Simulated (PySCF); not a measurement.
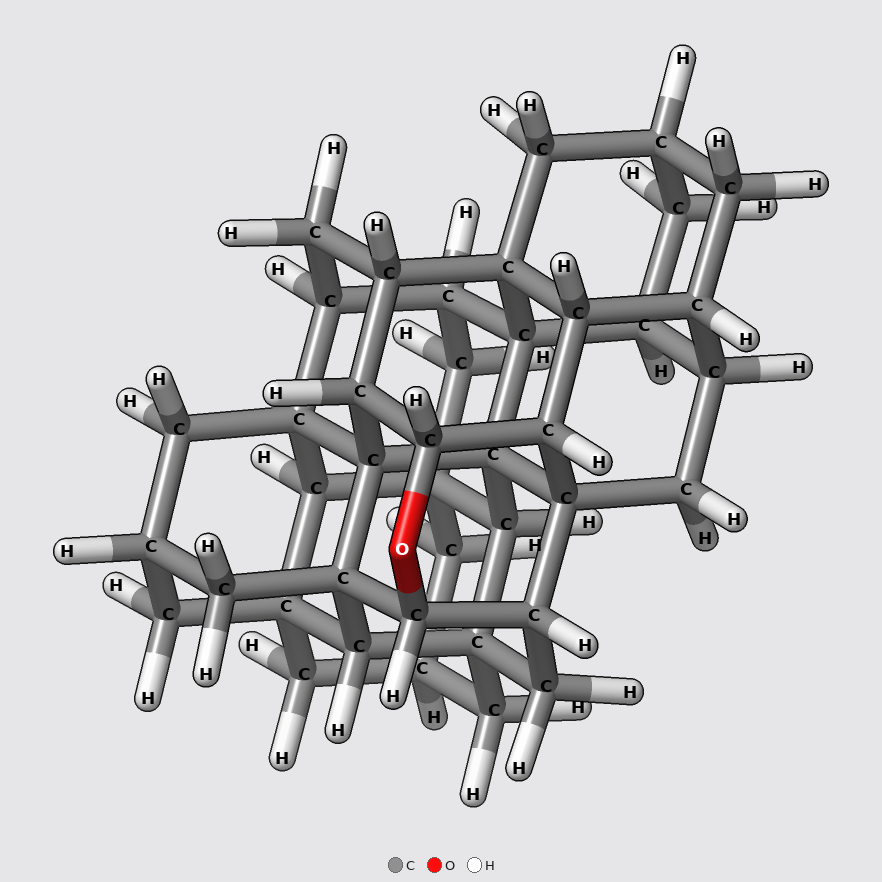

The geometry was computed by an optimisation with GFN2-xTB. No frequency run is at hand to confirm it as a minimum. Level of theory: ωB97X-D/6-31G*, gas phase (PySCF 2.14.0). Excitations: vertical, Tamm–Dancoff approximation.

Predict the main results.

The species is C41H44O.
- dipole moment: 1.59 D
- HOMO energy (Kohn–Sham orbital): −7.92 eV
- LUMO energy (Kohn–Sham orbital): 3.68 eV
- HOMO–LUMO gap: 11.61 eV
- mean static polarisability: 340.5 bohr³
- lowest vertical singlet excitation: 8.14 eV
- its oscillator strength: 0.004
- brightest of the 6 lowest singlets: 8.68 eV
- its oscillator strength: 0.02

Timing: the PySCF run behind this (86 atoms in its input) took 7.8 min on 8 threads of Arm Neoverse N1, with a peak memory of 6.4 GiB. The host was shared with other jobs, which can slow a run.
